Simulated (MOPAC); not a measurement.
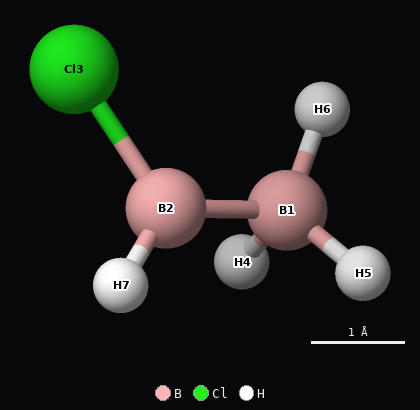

The input geometry (ball-and-stick view, seen at a tilt; atoms are numbered from 1 in the order of the input).

B₂H₄Cl (charge −1): property calculation

- system: B₂H₄Cl, charge −1
- method: PM6-D3H4, closed shell, dispersion D3H4, COSMO solvent acetonitrile (MOPAC 23.2.5)

The geometry was optimised with PM6-D3H4.

### Input file (calc.mop)
```
BONDS DENSITY VECTORS CHARGE=-1 1SCF EPS=35.7 PM6-D3H4 AUX(PRECISION=6) T=10M THREADS=1
B2ClH4 properties

B     -0.606816 1     0.371992 1    -0.011853 1
B      0.825643 1    -0.313667 1    -0.105069 1
Cl     1.330307 1    -1.286754 1     1.334399 1
H     -1.213556 1    -0.504177 1    -0.573902 1
H     -0.599817 1     1.378958 1    -0.656458 1
H     -0.980368 1     0.512606 1     1.113456 1
H      1.609658 1    -0.361503 1    -0.994709 1
```

Launched with:
```bash
mopac calc.mop
```

### Log
```
MOPAC v23.2.5
PM6-D3H4 CALCULATION RESULTS

 *  PM6-D3H4   - CORRECT DISPERSION AND HYDROGEN BOND TERMS USING THE D3H4 METHOD
 *
 *
 *
 *                 CHARGE ON SYSTEM = -1
 *
 *
 *
 *  EPS=35.7   - USE COSMO IMPLICIT SOLVATION MODEL
 *  1SCF       - DO 1 SCF AND THEN STOP
 *  THREADS=1  - MULTI-THREADING NOT USED
 *  AUX        - OUTPUT AUXILIARY INFORMATION
 *  VECTORS    - FINAL EIGENVECTORS TO BE PRINTED
 *  DENSITY    - FINAL DENSITY MATRIX TO BE PRINTED
 *  BONDS      - FINAL BOND-ORDER MATRIX TO BE PRINTED
BONDS DENSITY VECTORS CHARGE=-1 1SCF EPS=35.7 PM6-D3H4 AUX(PRECISION=6) T=10M THREADS=1
 B2ClH4 properties

   ATOM   CHEMICAL          X               Y               Z
  NUMBER   SYMBOL      (ANGSTROMS)     (ANGSTROMS)     (ANGSTROMS)

     1       B         -0.60681600  *   0.37199200  *  -0.01185300  *
     2       B          0.82564300  *  -0.31366700  *  -0.10506900  *
     3      Cl          1.33030700  *  -1.28675400  *   1.33439900  *
     4       H         -1.21355600  *  -0.50417700  *  -0.57390200  *
     5       H         -0.59981700  *   1.37895800  *  -0.65645800  *
     6       H         -0.98036800  *   0.51260600  *   1.11345600  *
     7       H          1.60965800  *  -0.36150300  *  -0.99470900  *

          CARTESIAN COORDINATES

    NO.       ATOM           X           Y           Z

     1         B         -0.6068      0.3720     -0.0119
     2         B          0.8256     -0.3137     -0.1051
     3        Cl          1.3303     -1.2868      1.3344
     4         H         -1.2136     -0.5042     -0.5739
     5         H         -0.5998      1.3790     -0.6565
     6         H         -0.9804      0.5126      1.1135
     7         H          1.6097     -0.3615     -0.9947

           Empirical Formula: H4 B2 Cl  =     7 atoms

      MOLECULAR POINT GROUP   :   C1

      RHF CALCULATION, NO. OF DOUBLY OCCUPIED LEVELS = 9

 -------------------------------------------------------------------------------
 BONDS DENSITY VECTORS CHARGE=-1 1SCF EPS=35.7 PM6-D3H4 AUX(PRECISION=6) T=10M THREADS=1
 B2ClH4 properties

     1SCF WAS SPECIFIED, SO BFGS WAS NOT USED
     SCF FIELD WAS ACHIEVED

                              PM6-D3H4 CALCULATION

          FINAL HEAT OF FORMATION =       -113.63014 KCAL/MOL =    -475.42852 KJ/MOL
          VAN DER WAALS AREA      =         99.24 SQUARE ANGSTROMS

          DIELECTRIC ENERGY       =         -2.81739 EV
          COSMO AREA              =         99.24 SQUARE ANGSTROMS
          COSMO VOLUME            =         83.74 CUBIC ANGSTROMS

          IONIZATION POTENTIAL    =          9.337005 EV
          HOMO LUMO ENERGIES (EV) =         -9.337  0.295
          NO. OF FILLED LEVELS    =          9
          MOLECULAR WEIGHT        =         61.1046         POINT GROUP:  C1

          MOLECULAR DIMENSIONS (Angstroms)

            Atom       Atom       Distance
            H     5   Cl     3     3.84642
            H     7    H     6     3.35463
           Cl     3    H     4     1.66307

          SCF CALCULATIONS        =          2

          WALL-CLOCK TIME         =      0.016 SECONDS
          COMPUTATION TIME        =      0.018 SECONDS

   ATOM   CHEMICAL          X               Y               Z
  NUMBER   SYMBOL      (ANGSTROMS)     (ANGSTROMS)     (ANGSTROMS)

     1       B         -0.60681600  *   0.37199200  *  -0.01185300  *
     2       B          0.82564300  *  -0.31366700  *  -0.10506900  *
     3      Cl          1.33030700  *  -1.28675400  *   1.33439900  *
     4       H         -1.21355600  *  -0.50417700  *  -0.57390200  *
     5       H         -0.59981700  *   1.37895800  *  -0.65645800  *
     6       H         -0.98036800  *   0.51260600  *   1.11345600  *
     7       H          1.60965800  *  -0.36150300  *  -0.99470900  *

                             CARTESIAN COORDINATES

   1    B       -0.606816000     0.371992000    -0.011853000
   2    B        0.825643000    -0.313667000    -0.105069000
   3   Cl        1.330307000    -1.286754000     1.334399000
   4    H       -1.213556000    -0.504177000    -0.573902000
   5    H       -0.599817000     1.378958000    -0.656458000
   6    H       -0.980368000     0.512606000     1.113456000
   7    H        1.609658000    -0.361503000    -0.994709000

           Empirical Formula: H4 B2 Cl  =     7 atoms

      MOLECULAR POINT GROUP   :   C1

                EIGENVECTORS

   Root No.       1         2         3         4         5         6         7         8

                 1 A       2 A       3 A       4 A       5 A       6 A       7 A       8 A

               -26.448   -19.324   -16.367   -13.470   -12.213   -11.608   -11.112   -10.788

  S   B    1    0.0219    0.6744   -0.3338   -0.0126    0.0419   -0.0770    0.0037   -0.0009
  Px  B    1    0.0120    0.0256    0.1745   -0.0389    0.0909    0.2948   -0.2067   -0.0560
  Py  B    1   -0.0118   -0.0420   -0.0917   -0.1390    0.4440   -0.1227   -0.4957   -0.1561
  Pz  B    1    0.0090   -0.0191    0.0044    0.3599    0.1864   -0.1602   -0.1005    0.5874
  S   B    2    0.1124    0.4431    0.5165   -0.1191   -0.0133    0.1989   -0.0406    0.1338
  Px  B    2    0.0288   -0.1184    0.2553   -0.1534    0.1892   -0.1673   -0.0114    0.0932
  Py  B    2   -0.0536    0.0374   -0.1461   -0.1237    0.2029    0.1922   -0.0268    0.0660
  Pz  B    2    0.0764    0.0089    0.0134    0.4644    0.1202   -0.0769    0.0018   -0.2267
  S  Cl    3    0.9844   -0.0914   -0.1195   -0.0564   -0.0059    0.0200    0.0002    0.0171
  Px Cl    3   -0.0183   -0.1023   -0.0440   -0.4158    0.3820   -0.4669    0.5100    0.0325
  Py Cl    3    0.0430    0.1233    0.2421    0.3399    0.5611    0.3024    0.4294   -0.2339
  Pz Cl    3   -0.0689   -0.1557   -0.4512   -0.1943    0.1741    0.6284    0.1413    0.3012
  x2 Cl    3   -0.0005    0.0000   -0.0042    0.0011   -0.0037   -0.0022    0.0051    0.0006
  xz Cl    3    0.0009    0.0087   -0.0002    0.0048   -0.0050    0.0034    0.0029   -0.0015
  z2 Cl    3    0.0003    0.0031    0.0139   -0.0075   -0.0037    0.0017   -0.0003    0.0011
  yz Cl    3   -0.0022   -0.0108   -0.0114    0.0016   -0.0031   -0.0038    0.0008   -0.0028
  xy Cl    3   -0.0005   -0.0088    0.0024   -0.0052    0.0002    0.0012    0.0006   -0.0035
  S   H    4    0.0095    0.3065   -0.1535   -0.0402   -0.3204   -0.0203    0.3894   -0.0985
  S   H    5    0.0031    0.2771   -0.1906   -0.2188    0.2158   -0.0401   -0.2781   -0.3457
  S   H    6    0.0127    0.2738   -0.1806    0.2252    0.1611   -0.2108   -0.0671    0.4265
  S   H    7    0.0266    0.1619    0.3534   -0.3887    0.0127    0.0698   -0.0308    0.2953

   Root No.       9        10        11        12        13        14        15        16

                 9 A      10 A      11 A      12 A      13 A      14 A      15 A      16 A

                -9.337     0.295     0.964     2.633     4.290     5.387     5.526     5.854

  S   B    1    0.0582    0.0228   -0.1669    0.4153    0.4681    0.0117    0.0365    0.0234
  Px  B    1    0.5952   -0.0727   -0.2968    0.3754   -0.3786   -0.2888    0.0888   -0.0544
  Py  B    1   -0.1542   -0.1012    0.1223   -0.1438    0.1031   -0.1608    0.5669   -0.2460
  Pz  B    1    0.0904   -0.0538   -0.0310   -0.0008   -0.0754    0.1190    0.3001    0.5766
  S   B    2    0.1846   -0.0057    0.5540   -0.2443    0.1500   -0.1483   -0.0290    0.0649
  Px  B    2   -0.4097    0.4576    0.0538    0.4395   -0.0240   -0.4460   -0.1539    0.1644
  Py  B    2    0.2349    0.7527   -0.2468   -0.4232    0.0746    0.0893   -0.0130    0.0139
  Pz  B    2    0.1273    0.3568    0.4449    0.3262   -0.1870    0.4042    0.0799   -0.2317
  S  Cl    3    0.0025   -0.0001   -0.0576   -0.0305    0.0089   -0.0049   -0.0003    0.0066
  Px Cl    3    0.3904   -0.1006    0.1490    0.0294   -0.0268    0.0494    0.0104   -0.0223
  Py Cl    3   -0.2335   -0.1658   -0.2590   -0.1073    0.0373   -0.0295    0.0000    0.0232
  Pz Cl    3   -0.1087   -0.0757    0.3682    0.1974   -0.0379   -0.0003   -0.0008   -0.0178
  x2 Cl    3   -0.0002   -0.0106   -0.0031   -0.0017   -0.0007    0.0004   -0.0002    0.0003
  xz Cl    3    0.0070   -0.0088    0.0085    0.0004   -0.0019    0.0029    0.0017   -0.0005
  z2 Cl    3   -0.0086   -0.0094    0.0047    0.0074    0.0004   -0.0016    0.0006    0.0003
  yz Cl    3   -0.0017   -0.0082   -0.0110   -0.0065    0.0027   -0.0024   -0.0002    0.0012
  xy Cl    3   -0.0084    0.0009   -0.0049    0.0005    0.0038   -0.0034    0.0002    0.0025
  S   H    4   -0.1680    0.1509    0.0321   -0.1015   -0.4542   -0.2405    0.5355    0.0560
  S   H    5   -0.1195   -0.0868    0.0926   -0.0835   -0.4413    0.1929   -0.3339    0.4617
  S   H    6   -0.0729   -0.0620   -0.0205   -0.1818   -0.3413   -0.2331   -0.3572   -0.4935
  S   H    7   -0.2653   -0.0013   -0.2470    0.1579   -0.1911    0.5757    0.1493   -0.2390

              NET ATOMIC CHARGES AND DIPOLE CONTRIBUTIONS

  ATOM NO.   TYPE          CHARGE      No. of ELECS.   s-Pop       p-Pop       d-Pop
    1          B          -1.390853        4.3909     1.15593     3.23492
    2          B           0.167281        2.8327     1.16663     1.66609
    3         Cl          -0.337582        7.3376     1.99120     5.34418     0.00220
    4          H           0.176172        0.8238     0.82383
    5          H           0.159282        0.8407     0.84072
    6          H           0.158717        0.8413     0.84128
    7          H           0.066983        0.9330     0.93302
 DIPOLE           X         Y         Z       TOTAL
 POINT-CHG.     4.644    -3.203     0.903     5.714
 HYBRID         0.104    -0.427     0.363     0.570
 SUM            4.748    -3.630     1.267     6.110

                     DENSITY MATRIX IS

               S  B  1   PX  B  1   PY  B  1   PZ  B  1    S  B  2   PX  B  2
 ------------------------------------------------------------------------------
  S  B    1   1.155934
 PX  B    1  -0.050362   1.056111
 PY  B    1   0.042324   0.023626   1.071452
 PZ  B    1   0.011633  -0.004574  -0.006279   1.107356
  S  B    2   0.249992   0.551395  -0.220611   0.033809   1.166632
 PX  B    2  -0.331327  -0.462016   0.322655   0.058788   0.004827   0.688089
 PY  B    2   0.163125   0.392696   0.125829   0.046778   0.077149  -0.215687
 PZ  B    2   0.031752   0.123470   0.021235   0.161205  -0.119313  -0.208713
  S Cl    3  -0.002341  -0.006674   0.005472  -0.008540   0.044005   0.026839
 PX Cl    3   0.054078   0.055760  -0.049708   0.002133  -0.125655   0.103651
 PY Cl    3  -0.025096  -0.083591  -0.006855  -0.048187   0.209766   0.241722
 PZ Cl    3  -0.001287   0.028681  -0.048745   0.030319  -0.298975  -0.140336
 X2 Cl    3   0.002860  -0.005900  -0.007430  -0.000261  -0.005765  -0.003039
 XZ Cl    3   0.011729   0.008490  -0.011887  -0.000900   0.009983  -0.012765
 Z2 Cl    3  -0.006535  -0.004321  -0.001872  -0.007481   0.016923   0.014011
 YZ Cl    3  -0.007004  -0.009513   0.001438  -0.002318  -0.025103  -0.002928
 XY Cl    3  -0.014535  -0.008382   0.004743  -0.009492  -0.007898   0.010760
  S  H    4   0.477114  -0.454654  -0.569738  -0.379183   0.005228  -0.142129
  S  H    5   0.515644  -0.008152   0.694436  -0.448271  -0.034239   0.039168
  S  H    6   0.521060  -0.268032   0.097891   0.779283   0.009825   0.046878
  S  H    7  -0.047857  -0.130068   0.043271   0.005017   0.618188   0.517488

              PY  B  2   PZ  B  2    S Cl  3   PX Cl  3   PY Cl  3   PZ Cl  3
 ------------------------------------------------------------------------------
 PY  B    2   0.358489
 PZ  B    2  -0.077415   0.619510
  S Cl    3  -0.054813   0.081647   1.991201
 PX Cl    3   0.245863  -0.141893   0.020199   1.926095
 PY Cl    3   0.030013   0.467437  -0.037675   0.056079   1.782161
 PZ Cl    3   0.469008  -0.424435   0.055359  -0.139303   0.211655   1.635927
 X2 Cl    3  -0.001581  -0.000017  -0.000154   0.003769  -0.002559   0.001280
 XZ Cl    3   0.001708   0.005500  -0.000164  -0.004416   0.001784  -0.003488
 Z2 Cl    3  -0.006766  -0.010350  -0.002304  -0.007073   0.002552  -0.007335
 YZ Cl    3  -0.001558   0.001352   0.000069   0.002433  -0.010255   0.006383
 XY Cl    3  -0.003951  -0.005674   0.000467  -0.001325   0.002391   0.004131
  S  H    4  -0.173923  -0.105171   0.002795   0.017569   0.061961   0.007540
  S  H    5   0.115495  -0.019664   0.008989  -0.055243   0.024172  -0.065736
  S  H    6   0.026235   0.070114  -0.003437  -0.005575  -0.035498   0.033384
  S  H    7  -0.049881  -0.553867  -0.006445  -0.016804  -0.035152   0.096944

              X2 Cl  3   XZ Cl  3   Z2 Cl  3   YZ Cl  3   XY Cl  3    S  H  4
 ------------------------------------------------------------------------------
 X2 Cl    3   0.000127
 XZ Cl    3   0.000059   0.000393
 Z2 Cl    3  -0.000113  -0.000102   0.000706
 YZ Cl    3   0.000145  -0.000178  -0.000378   0.000579
 XY Cl    3  -0.000033  -0.000304   0.000229   0.000163   0.000392
  S  H    4   0.007562   0.008286   0.002976   0.000550  -0.001912   0.823828
  S  H    5  -0.003476  -0.001856  -0.000635  -0.001460   0.000575   0.001096
  S  H    6   0.001627   0.001289  -0.006370  -0.002840  -0.010355  -0.001124
  S  H    7  -0.004094  -0.005489   0.022112  -0.014349   0.005340   0.018527

               S  H  5    S  H  6    S  H  7
 ------------------------------------------
  S  H    5   0.840718
  S  H    6  -0.031535   0.841283
  S  H    7   0.001570   0.055925   0.933017

          ATOMIC ORBITAL ELECTRON POPULATIONS

     Atom    s        px        py        pz      x^2-y^2     xz        z^2       yz        xy
    1  B   1.15593   1.05611   1.07145   1.10736
    2  B   1.16663   0.68809   0.35849   0.61951
    3 Cl   1.99120   1.92610   1.78216   1.63593   0.00013   0.00039   0.00071   0.00058   0.00039
    4  H   0.82383
    5  H   0.84072
    6  H   0.84128
    7  H   0.93302

          BONDING CONTRIBUTION OF EACH M.O.

  0.1053  1.8221  1.6726  1.6915  1.2686  0.6651  1.1742  1.9007  1.6486 -0.5987
 -1.9273 -1.7932 -1.9444 -1.8819 -1.8807 -1.9153 -0.0031 -0.0004 -0.0025 -0.0002
 -0.0009

            (VALENCIES)   BOND ORDERS

     1  B     (3.946)     2  B 1.089     6  H 0.960     5  H 0.949     4  H 0.903     3 Cl 0.024     7  H 0.021

     2  B     (3.086)     1  B 1.089     7  H 0.959     3 Cl 0.952     4  H 0.062     5  H 0.016

     3 Cl     (1.003)     2  B 0.952     1  B 0.024     7  H 0.012

     4  H     (0.969)     1  B 0.903     2  B 0.062

     5  H     (0.975)     1  B 0.949     2  B 0.016

     6  H     (0.975)     1  B 0.960

     7  H     (0.996)     2  B 0.959     1  B 0.021     3 Cl 0.012

 *                    *
 * JOB ENDED NORMALLY *
 *                    *

 TOTAL JOB TIME:             0.03 SECONDS

 == MOPAC DONE ==
```

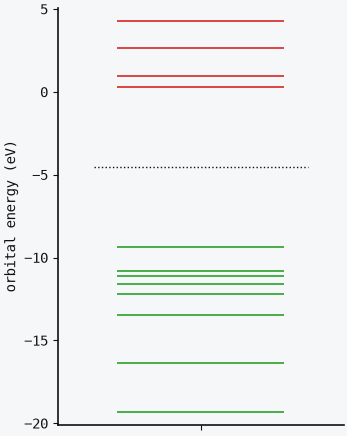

Orbital energies near the frontier; the dotted line parts filled from empty levels, and levels within 0.02 eV of each other stand side by side. Highest filled −9.34 eV, lowest empty 0.30 eV, 9.64 eV apart.

### Summary

| quantity | value |
| --- | --- |
| outcome | converged |
| heat of formation | −113.63 kcal/mol |
| basis functions | 21 |
| HOMO | −9.34 eV |
| LUMO | 0.29 eV |
| hardware | 1 thread of Arm Neoverse N1, 16 GiB of memory available, shared host |
| peak memory | 0.073 GiB |

MOPAC's energies along a path are heats of formation.
